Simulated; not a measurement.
# 50SiO₂–25Al₂O₃–25CaO (mol %) glass: pair distribution functions

A 50SiO₂–25Al₂O₃–25CaO (mol %) glass at 2.74 g/cm³. The cell comes from a melt at 4500 K, run with the pair potential of Pedone and co-workers (2006) and cooled to 300 K at 10 K/ps. After that cell and atoms were relaxed with PBE. g(r) compares the number of pairs at each distance with that of a uniform spread of atoms; distances are smeared by 0.07 Å. Other pairs aren't drawn.

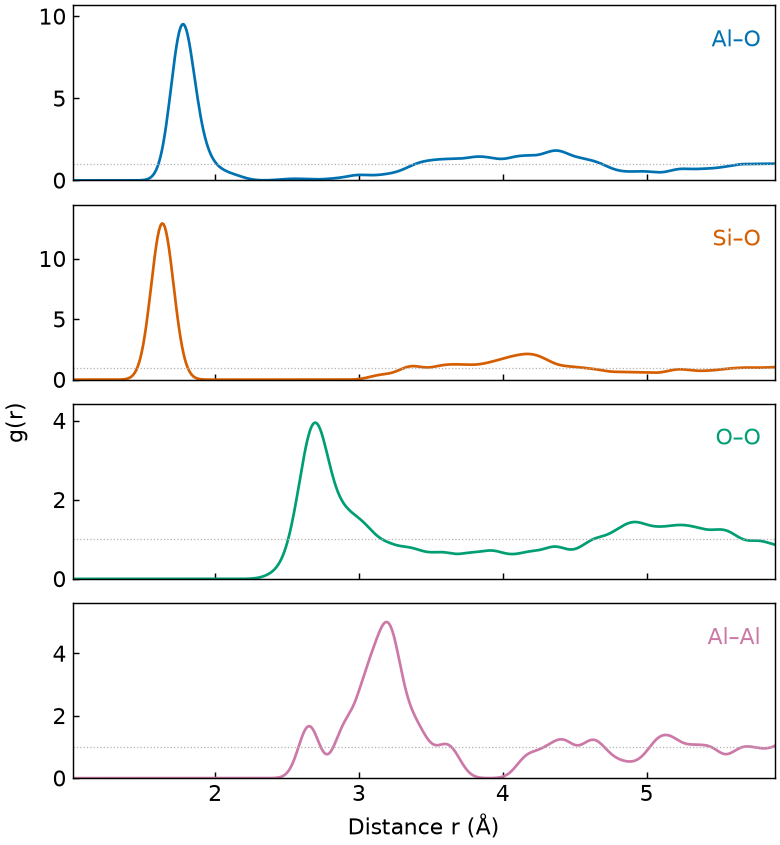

The Al–O bonds average 1.82 Å, with a spread of 0.09 Å. Any cutoff between 2.17 and 2.50 Å counts the same neighbours: 4.25 for each Al atom on average. The Si–O bonds average 1.64 Å, with a spread of 0.03 Å, and no Si–O pair lies between 1.72 and 3.10 Å, so neighbours can be counted without a choice of cutoff: every Si atom has four. Real glass of this kind has fewer aluminium atoms without exactly four oxygens; some of these come from the fast quench. Beyond 5.9 Å, half the width of the box, the cell's own copies would show.

Unless a measurement is named, the values are calculated.

Cost of the run (cell relaxation, PBE, CaAl2Si2O8, 130 atoms, k-mesh 1×1×1, cutoff 420 eV): 4.6 min of wall time on 4 threads of Intel Xeon Platinum 8223CL at 3.00GHz (Skylake/Cascade Lake), shared host.
